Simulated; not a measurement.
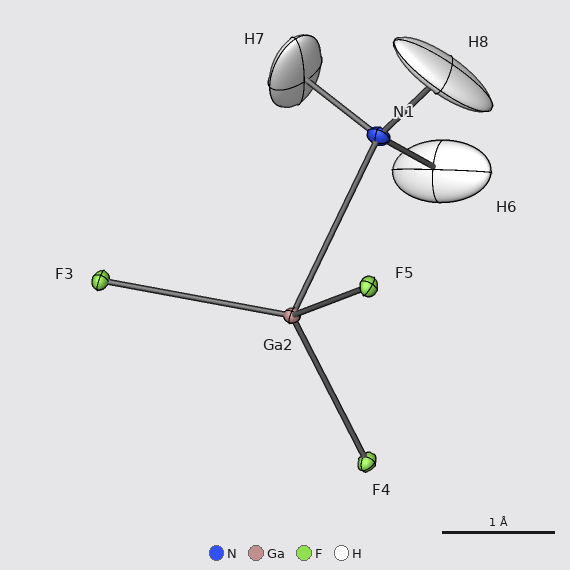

Displacement ellipsoids at the 50 % level, from the internal vibrations of the free molecule (harmonic, no overall translation or rotation; no half-axis is drawn under 0.075 Å). Vibrations computed with RKS PBE0-D4/def2-TZVP. Temperature: 100 K.

**Which atom moves most?**

H6, H7, H8, with U_eq = 0.0551 Å².

**Does H7 move more along its bond or across it?**

Across it: the root-mean-square amplitude is 0.094 Å along the bond and up to 0.353 Å across, since bending and torsion are softer than stretching.

List U_eq and the three principal root-mean-square amplitudes for each kind of atom.

```json
{"atom": "N1", "U_eq (Å²)": "0.0040", "rms amplitudes (Å)": "0.049, 0.069, 0.069"}
{"atom": "Ga2", "U_eq (Å²)": "0.00052", "rms amplitudes (Å)": "0.022, 0.023, 0.023"}
{"atom": "F3, F4, F5", "U_eq (Å²)": "0.0029", "rms amplitudes (Å)": "0.037, 0.055, 0.065"}
{"atom": "H6, H7, H8", "U_eq (Å²)": "0.0551", "rms amplitudes (Å)": "0.089, 0.182, 0.352"}
```

Run time: a run of the PBE0-D4/def2-TZVP vibrational analysis behind this (8 atoms in its input) took 1.8 min on 4 threads of Arm Neoverse V1. Launch command: `dft run in.yaml --threads 4 --pin off --events-out ev --progress --plain --max-ram 10444MiB`. The host was shared, so the time is rough. The program was a development build.
